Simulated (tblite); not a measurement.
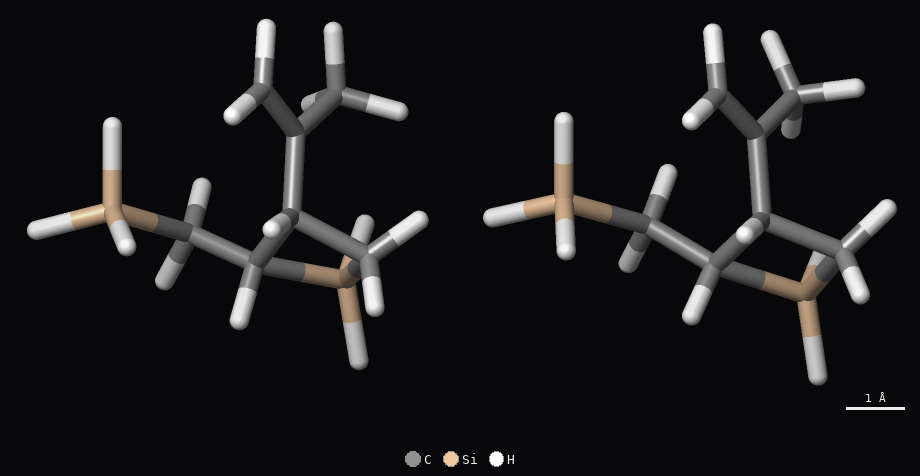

Two geometries of C$_{7}$H$_{16}$Si$_{2}$, drawn at one scale. One is the start of a relaxation, the other its converged end. A stick model, seen at a tilt.

Method: GFN2-xTB geometry optimisation, gas phase in tblite. 

Which of the two is the end point?

Answer. The right one is the relaxed one. The largest move after the best rigid fit is that of an H atom, 0.57 Å. Largest moves by element: H 0.57 Å, C 0.29 Å, Si 0.25 Å. Near-neighbour distances that change, for instance: C–C 1.471 → 1.561 Å, C–Si 1.863 → 1.919 Å, C–C 1.480 → 1.525 Å, C–H 1.137 → 1.094 Å. Among the angles between lasting bonds that change: Si–C–H 110.4° → 119.1°, H–C–H 123.9° → 116.0°, C–C–Si 106.8° → 114.7°. Groups turn about C–C by about 25°. Over 106 geometry steps the energy falls by 87.5 kJ/mol.

The GFN2-xTB geometry optimisation behind this (25 atoms in its input) took 4.1 s (wall time) on one thread of Intel Xeon at 2.5 GHz, with a peak memory of 0.18 GiB. The host was shared with other jobs.
